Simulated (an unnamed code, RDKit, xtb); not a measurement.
# C4H11NSi2: which of the isomers drawn lies lowest?, part 2 of 2

A sample of isomers of C4H11NSi2 is drawn. Aim: find which of them has the lowest free energy at 298.15 K, then its properties. The sample is small against all isomers, and the most stable one of this formula need not be in it.

xtb, the unnamed code and PySCF; isolated molecules. The steps go on from the part before.

**7. Vibrations and thermal terms**

The lowest few in one piece go on as finalists. In this search the thermal terms come from GFN2-xTB at its own nearest minimum. The first, c345a:

start.xyz

```xyz
18
c345a
C     -0.383630     2.230477    -1.733887
C     -0.329869     1.019056    -1.156516
C      2.290520     0.539326     2.039452
C      2.135393    -0.924944     1.551756
N      0.520638     0.620702    -0.119956
Si     1.701492     1.692190     0.653562
Si     0.541652    -1.021823     0.535506
H      0.261686     3.058704    -1.427099
H     -1.090938     2.419964    -2.542315
H     -1.008654     0.235914    -1.518171
H      2.784840     2.080285    -0.298910
H      1.066083     2.942569     1.160422
H      1.642239     0.717514     2.915110
H      3.320459     0.759447     2.365231
H      2.971462    -1.192953     0.882573
H      2.158259    -1.644390     2.386607
H     -0.663552    -1.306075     1.374458
H      0.577315    -2.034422    -0.560492
```

On the command line:

```sh
$ xtb start.xyz --gfn 2 --ohess tight
```

Standard output, shortened:

```text
* xtb version 6.7.1
[...]
          :  # basis functions                  51          :
[...]
          :  # electrons                        40          :
[...]
          :  Hamiltonian                  GFN2-xTB          :
[...]
          :  net charge                          0          :
          :  unpaired electrons                  0          :
[...]
   *** convergence criteria satisfied after 14 iterations ***
[...]
   *** GEOMETRY OPTIMIZATION CONVERGED AFTER 10 ITERATIONS ***
[...]
   *** convergence criteria satisfied after 3 iterations ***
[...]
         ::                     SUMMARY                     ::
         :::::::::::::::::::::::::::::::::::::::::::::::::::::
         :: total energy             -20.571309341880 Eh    ::
         :: gradient norm              0.000111025448 Eh/a0 ::
         :: HOMO-LUMO gap              4.381348631225 eV    ::
         ::.................................................::
         :: SCC energy               -20.863227334866 Eh    ::
         :: -> isotropic ES            0.041240960965 Eh    ::
         :: -> anisotropic ES          0.007297412013 Eh    ::
         :: -> anisotropic XC          0.006180720391 Eh    ::
         :: -> dispersion             -0.015219530150 Eh    ::
         :: repulsion energy           0.291917992987 Eh    ::
         :: add. restraining           0.000000000000 Eh    ::
         :: total charge               0.000000000000 e     ::
         :::::::::::::::::::::::::::::::::::::::::::::::::::::
[...]
        20        2.0000           -0.3520237              -9.5791 (HOMO)
        21                         -0.1910123              -5.1977 (LUMO)
[...]
molecular dipole:
                 x           y           z       tot (Debye)
 q only:        0.108      -0.188       0.203
   full:        0.199      -0.281       0.317       1.190
molecular quadrupole (traceless):
[...]
          | TOTAL ENERGY              -20.571309341897 Eh   |
          | TOTAL ENTHALPY            -20.425256486309 Eh   |
          | TOTAL FREE ENERGY         -20.469220590016 Eh   |
          | GRADIENT NORM               0.000111796544 Eh/α |
[...]
```

**8. Thermal terms of the finalists**

As xtb prints them, at 298.15 K, with its own treatment of low modes:

| label | SMILES | spin | lowest mode (cm⁻¹) | zero-point (kcal/mol) | G − E (kcal/mol) |
| --- | --- | --- | --- | --- | --- |
| c345a | C=CN1[SiH2]CC[SiH2]1 | singlet | 75 | 85.2 | 64.1 |
| c857b | C=C1CN([SiH2]C)[SiH2]1 | singlet | 41 | 83.6 | 61.4 |
| c770a | C#C[C@@H](C)[SiH2]N[SiH3] | singlet | 33 | 81.2 | 58.0 |

**9. Energies at the top level**

Each finalist gets a single point at CCSD(T)/def2-SVP + MP2/def2-TZVPP - MP2/def2-SVP.

c345a, CCSD(T)/def2-SVP:

input.yaml

```yaml
crystal:
  periodic: [false, false, false]
  atoms:
    - symbol: C
      position_ang: [-0.383630, 2.230477, -1.733887]
    - symbol: C
      position_ang: [-0.329869, 1.019056, -1.156516]
    - symbol: C
      position_ang: [2.290520, 0.539326, 2.039452]
    - symbol: C
      position_ang: [2.135393, -0.924944, 1.551756]
    - symbol: "N"
      position_ang: [0.520638, 0.620702, -0.119956]
    - symbol: Si
      position_ang: [1.701492, 1.692190, 0.653562]
    - symbol: Si
      position_ang: [0.541652, -1.021823, 0.535506]
    - symbol: H
      position_ang: [0.261686, 3.058704, -1.427099]
    - symbol: H
      position_ang: [-1.090938, 2.419964, -2.542315]
    - symbol: H
      position_ang: [-1.008654, 0.235914, -1.518171]
    - symbol: H
      position_ang: [2.784840, 2.080285, -0.298910]
    - symbol: H
      position_ang: [1.066083, 2.942569, 1.160422]
    - symbol: H
      position_ang: [1.642239, 0.717514, 2.915110]
    - symbol: H
      position_ang: [3.320459, 0.759447, 2.365231]
    - symbol: H
      position_ang: [2.971462, -1.192953, 0.882573]
    - symbol: H
      position_ang: [2.158259, -1.644390, 2.386607]
    - symbol: H
      position_ang: [-0.663552, -1.306075, 1.374458]
    - symbol: H
      position_ang: [0.577315, -2.034422, -0.560492]
basis:
  gaussian:
    orbitals: def2-SVP
correlation:
  method: ccsd_t
  frozen_orbitals: {H: 0, C: 1, Si: 5, "N": 1}
```

On the command line:

```sh
$ dft run input.yaml --threads 4 --pin off --max-ram 7830MiB --events-out events.jsonl --progress --plain --runs-dir runs
```

Standard output, shortened:

```text
Warning: RAYON_NUM_THREADS=4 ignored (pool sized by the plan → 4); use --threads N
Functional definition: HF
  name "HF"
[...]
1629 factors; integrals over basis functions are off by at most 1.3e-3 eV
[...]
mean field -21493.88615446 eV, -789.8857470972 hartree, gradient 1.8e-6 eV, S^2 0.000000; 0 other end points of the search recorded, 0 dependent functions left out
15 core orbitals not correlated: weight in the atoms' cores, before any rotation towards them, 1.000 or more for the frozen orbitals, at most 0.000 for the correlated occupied ones
reference -21493.88615446 eV, -789.8857470972 hartree; 20, 20 occupied and 126, 126 virtual orbitals, 1629 factors
second order -24.68386832 eV of doubles, -0.00000000 eV of singles
cycle   1  -25.99183864 eV  change    -1.3e0 eV  update   1.2e-1
[...]
cycle   9  -26.91200828 eV  change    9.9e-7 eV  update   3.0e-5
perturbative correction -0.91957890 eV, -0.0337939013 hartree
Total energy: -21521.71774165 eV, -790.9085390613 hartree
```

Wall time 46 s (4 threads of Arm Neoverse V1, shared host); peak memory 1.6 GiB.

**10. c345a at MP2/def2-TZVPP**

input.yaml

```yaml
basis:
  gaussian: {orbitals: def2-TZVPP}
crystal:
  periodic: [false, false, false]
  atoms:
    - {symbol: C, position_ang: [-0.383630, 2.230477, -1.733887]}
    - {symbol: C, position_ang: [-0.329869, 1.019056, -1.156516]}
    - {symbol: C, position_ang: [2.290520, 0.539326, 2.039452]}
    - {symbol: C, position_ang: [2.135393, -0.924944, 1.551756]}
    - {symbol: "N", position_ang: [0.520638, 0.620702, -0.119956]}
    - {symbol: Si, position_ang: [1.701492, 1.692190, 0.653562]}
    - {symbol: Si, position_ang: [0.541652, -1.021823, 0.535506]}
    - {symbol: H, position_ang: [0.261686, 3.058704, -1.427099]}
    - {symbol: H, position_ang: [-1.090938, 2.419964, -2.542315]}
    - {symbol: H, position_ang: [-1.008654, 0.235914, -1.518171]}
    - {symbol: H, position_ang: [2.784840, 2.080285, -0.298910]}
    - {symbol: H, position_ang: [1.066083, 2.942569, 1.160422]}
    - {symbol: H, position_ang: [1.642239, 0.717514, 2.915110]}
    - {symbol: H, position_ang: [3.320459, 0.759447, 2.365231]}
    - {symbol: H, position_ang: [2.971462, -1.192953, 0.882573]}
    - {symbol: H, position_ang: [2.158259, -1.644390, 2.386607]}
    - {symbol: H, position_ang: [-0.663552, -1.306075, 1.374458]}
    - {symbol: H, position_ang: [0.577315, -2.034422, -0.560492]}
correlation: {method: mp2, frozen_orbitals: {H: 0, C: 1, Si: 5, "N": 1}}
```

On the command line:

```sh
$ dft run input.yaml --threads 4 --pin off --max-ram 7830MiB --events-out events.jsonl --progress --plain --runs-dir runs
```

Standard output:

```text
Warning: RAYON_NUM_THREADS=4 ignored (pool sized by the plan → 4); use --threads N
[... 2 set-up lines as earlier in the session ...]
  exchange = exact_x
  correlation = 0
2277 factors; integrals over basis functions are off by at most 9.4e-4 eV
mean field evaluation 1: about -21499.6705 eV, gradient 4.6e1 eV
mean field evaluation 2: about -21500.0863 eV, gradient 4.6e1 eV
mean field evaluation 4: about -21505.8287 eV, gradient 5.9e0 eV
mean field evaluation 8: about -21505.9429 eV, gradient 3.9e-1 eV
mean field evaluation 16: about -21505.9437 eV, gradient 1.6e-6 eV
mean field -21505.94374257 eV, -790.3288552871 hartree, gradient 1.6e-6 eV, S^2 0.000000; 0 other end points of the search recorded, 0 dependent functions left out
15 core orbitals not correlated: weight in the atoms' cores, before any rotation towards them, 1.000 or more for the frozen orbitals, at most 0.000 for the correlated occupied ones
reference -21505.94374257 eV, -790.3288552871 hartree; 20, 20 occupied and 358, 358 virtual orbitals, 2277 factors
second order -30.43406788 eV of doubles, -0.00000000 eV of singles
Total energy: -21536.37781045 eV, -791.4472866528 hartree
```

Run time: 14 s. Hardware: 4 threads of Arm Neoverse V1, shared host; peak memory 1.6 GiB.

**11. c857b at CCSD(T)/def2-SVP**

input.yaml

```yaml
crystal:
  periodic: [false, false, false]
  atoms:
    - symbol: C
      position_ang: [0.680036, 1.721711, -2.853468]
    - symbol: C
      position_ang: [0.833717, 1.226288, -1.626408]
    - symbol: C
      position_ang: [0.531373, 1.867936, -0.267018]
    - symbol: C
      position_ang: [1.553974, -0.984192, 2.885461]
    - symbol: "N"
      position_ang: [0.947636, 0.741585, 0.610043]
    - symbol: Si
      position_ang: [0.904596, 0.695597, 2.346630]
    - symbol: Si
      position_ang: [1.413143, -0.314548, -0.715128]
    - symbol: H
      position_ang: [0.285247, 2.730695, -3.026667]
    - symbol: H
      position_ang: [0.941016, 1.141294, -3.743881]
    - symbol: H
      position_ang: [1.121884, 2.787980, -0.089834]
    - symbol: H
      position_ang: [-0.538296, 2.129220, -0.148162]
    - symbol: H
      position_ang: [1.739033, 1.792434, 2.933616]
    - symbol: H
      position_ang: [-0.488781, 0.905110, 2.855053]
    - symbol: H
      position_ang: [1.551459, -1.074855, 3.983357]
    - symbol: H
      position_ang: [0.929201, -1.795700, 2.478130]
    - symbol: H
      position_ang: [2.588443, -1.135343, 2.536433]
    - symbol: H
      position_ang: [0.628652, -1.577824, -0.877530]
    - symbol: H
      position_ang: [2.857884, -0.693081, -0.799420]
basis:
  gaussian: {orbitals: def2-SVP}
correlation: {method: ccsd_t, frozen_orbitals: {H: 0, C: 1, Si: 5, "N": 1}}
```

On the command line:

```sh
$ dft run input.yaml --threads 4 --pin off --max-ram 7830MiB --events-out events.jsonl --progress --plain --runs-dir runs
```

Standard output, shortened:

```text
Warning: RAYON_NUM_THREADS=4 ignored (pool sized by the plan → 4); use --threads N
[... 2 set-up lines as earlier in the session ...]
[...]
1630 factors; integrals over basis functions are off by at most 1.2e-3 eV
[...]
mean field -21493.11135290 eV, -789.8572736651 hartree, gradient 1.2e-6 eV, S^2 0.000000; 0 other end points of the search recorded, 0 dependent functions left out; unrestricted orbitals would lower it
15 core orbitals not correlated: weight in the atoms' cores, before any rotation towards them, 1.000 or more for the frozen orbitals, at most 0.000 for the correlated occupied ones
reference -21493.11135290 eV, -789.8572736651 hartree; 20, 20 occupied and 126, 126 virtual orbitals, 1630 factors
second order -24.55975380 eV of doubles, -0.00000000 eV of singles
cycle   1  -25.89753844 eV  change    -1.3e0 eV  update   1.2e-1
[...]
cycle   9  -26.83584173 eV  change    2.3e-6 eV  update   4.2e-5
perturbative correction -0.90912016 eV, -0.0334095498 hartree
Total energy: -21520.85631480 eV, -790.8768822086 hartree
```

Run time: 44 s. Hardware: 4 threads of Arm Neoverse V1, shared host; peak memory 1.6 GiB.

For c857b the log finds that unrestricted Hartree-Fock orbitals lie lower, a sign to watch the closed-shell reference there.

**12. The ranking**

Energies in kcal/mol from c345a; G adds the thermal terms to the CCSD(T)/def2-SVP + MP2/def2-TZVPP - MP2/def2-SVP energy. The columns left of the relaxed level are at the tight-binding geometries.

| label | SMILES | spin | GFN2-xTB | HF/STO-3G | r2SCAN-D4/def2-SVP | B3LYP-D3(BJ)/def2-SVP | HF/def2-SVP | MP2/def2-SVP | CCSD(T)/def2-SVP + MP2/def2-TZVPP - MP2/def2-SVP | G | share at equilibrium | T1 |
| --- | --- | --- | --- | --- | --- | --- | --- | --- | --- | --- | --- | --- |
| c345a | C=CN1[SiH2]CC[SiH2]1 | singlet | 0.0 | 0.0 | 0.0 | 0.0 | 0.0 | 0.0 | 0.0 | 0.0 | 100.0 % | 0.012 |
| c857b | C=C1CN([SiH2]C)[SiH2]1 | singlet | 16.9 | 27.3 | 22.1 | 20.9 | 17.9 | 20.7 | 19.1 | 16.4 | < 0.1 % | 0.011 |
| c770a | C#C[C@@H](C)[SiH2]N[SiH3] | singlet | 28.2 | 52.6 | 38.9 | 34.8 | 28.5 | 29.5 | 30.3 | 24.2 | < 0.1 % | 0.011 |

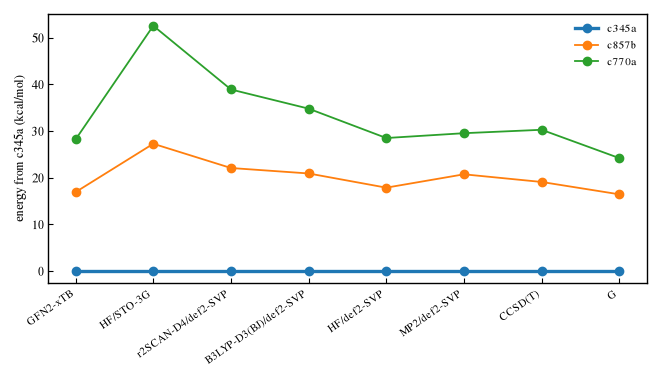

The finalists at each level, measured from c345a.

Lowest found: c345a, `C=CN1[SiH2]CC[SiH2]1`, a singlet. Some bond lengths: C1–C2 1.343 Å, C3–C4 1.551 Å, C2–N5 1.399 Å, C3–Si6 1.897 Å, N5–Si6 1.772 Å, C4–Si7 1.893 Å, N5–Si7 1.769 Å, C1–H8 1.094 Å, C1–H9 1.091 Å, C2–H10 1.098 Å, Si6–H11 1.494 Å, Si6–H12 1.491 Å, C3–H13 1.104 Å, C3–H14 1.102 Å, C4–H15 1.104 Å, C4–H16 1.102 Å. Some angles: C1–C2–N5 126.9°, C3–C4–Si7 107.5°, C4–C3–Si6 108.2°, C2–N5–Si6 123.8°, C2–N5–Si7 123.1°, Si6–N5–Si7 113.1°, C3–Si6–N5 99.1°, C4–Si7–N5 99.3°, C1–C2–H10 118.5°, N5–C2–H10 114.6°.

```xyz
18

C    -0.3836    2.2305   -1.7339
C    -0.3299    1.0191   -1.1565
C     2.2905    0.5393    2.0395
C     2.1354   -0.9249    1.5518
N     0.5206    0.6207   -0.1200
Si    1.7015    1.6922    0.6536
Si    0.5417   -1.0218    0.5355
H     0.2617    3.0587   -1.4271
H    -1.0909    2.4200   -2.5423
H    -1.0087    0.2359   -1.5182
H     2.7848    2.0803   -0.2989
H     1.0661    2.9426    1.1604
H     1.6422    0.7175    2.9151
H     3.3205    0.7594    2.3652
H     2.9715   -1.1930    0.8826
H     2.1583   -1.6444    2.3866
H    -0.6636   -1.3061    1.3745
H     0.5773   -2.0344   -0.5605
```

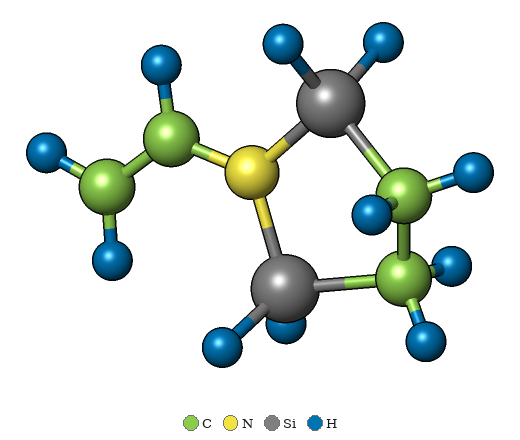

The lowest structure found, seen from a chosen angle (carbon green, nitrogen yellow, silicon grey, hydrogen blue).

**13. Results**

The summary covers parts 1 to 2.

| quantity | value |
| --- | --- |
| lowest structure found | C=CN1[SiH2]CC[SiH2]1, singlet |
| next finalist | C=C1CN([SiH2]C)[SiH2]1, singlet, 16.4 kcal/mol higher in G |
| share at equilibrium, among the finalists | 100.0 % |
| funnel | 45 starts, 45 minima at GFN2-xTB, 9 screening runs, 3 relaxed, 3 ranked |

**Reading.** The lowest structure found is `C=CN1[SiH2]CC[SiH2]1`. The margin of 16.4 kcal/mol over the next finalist is beyond the usual error of the last level; it says nothing of structures that weren't ranked. GFN2-xTB, HF/STO-3G, r2SCAN-D4/def2-SVP, B3LYP-D3(BJ)/def2-SVP, HF/def2-SVP and MP2/def2-SVP already put its bonding pattern lowest among the structures in one piece. 3 minima inside the window were never screened. The search is not exhaustive (a finite list of starts, one conformer a finalist), so a lower isomer can't be ruled out. Only 14 drawn patterns were tried, so whole families of isomers are missing, and the result ranks this sample alone.
